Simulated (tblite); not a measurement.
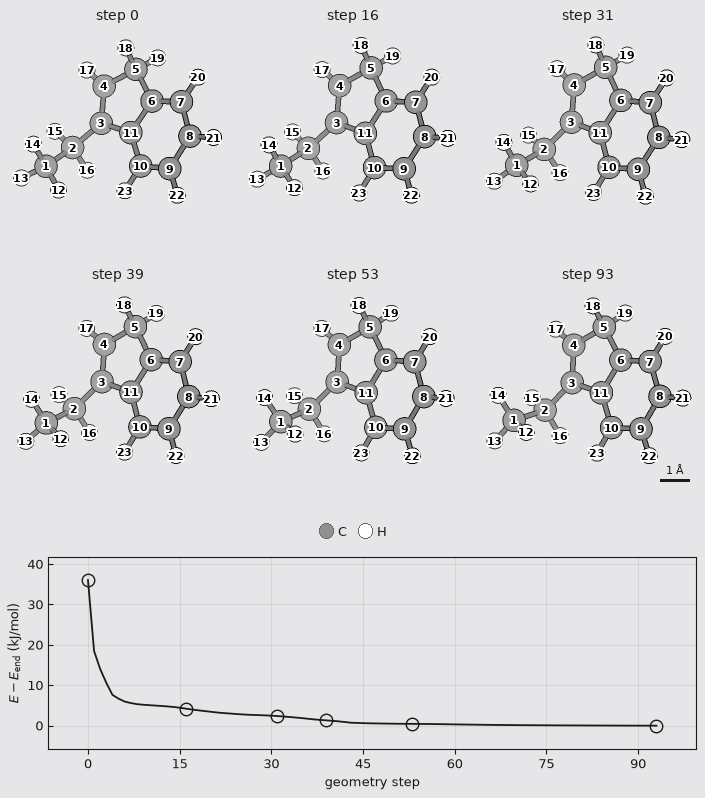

Frames of a relaxation of C₁₁H₁₂, marked on the history of the run. Style: ball-and-stick. Shown at a tilt.

Method: GFN2-xTB geometry optimisation, gas phase in tblite. 

### Describe the path.

The energy falls by 36.0 kJ/mol in 93 geometry steps. The atom that moves furthest after the best rigid fit is H12 (0.70 Å). By element the largest moves are H 0.70 Å, C 0.19 Å. Near-neighbour distances that change, for instance: C2–H16 1.149 → 1.093 Å, C1–H13 1.117 → 1.088 Å, C1–C2 1.501 → 1.530 Å, C2–C3 1.468 → 1.494 Å. Among the angles between lasting bonds that change: C2–C3–C11 129.9° → 123.8°, C6–C5–H18 107.2° → 112.0°, C2–C3–C4 122.7° → 127.5°. Cost: 0.81 s on 1 thread of Arm Neoverse V1, on a shared host. From step 0 to 16: H atoms move most (0.10 Å), energy −31.8 kJ/mol. From step 16 to 31: H12 moves most (0.21 Å), energy −1.84 kJ/mol. From step 31 to 39: H12 moves most (0.17 Å), energy −1.07 kJ/mol. From step 39 to 53: H12 moves most (0.18 Å), energy −0.87 kJ/mol. From step 53 to 93: H atoms move most (0.15 Å), energy −0.45 kJ/mol.
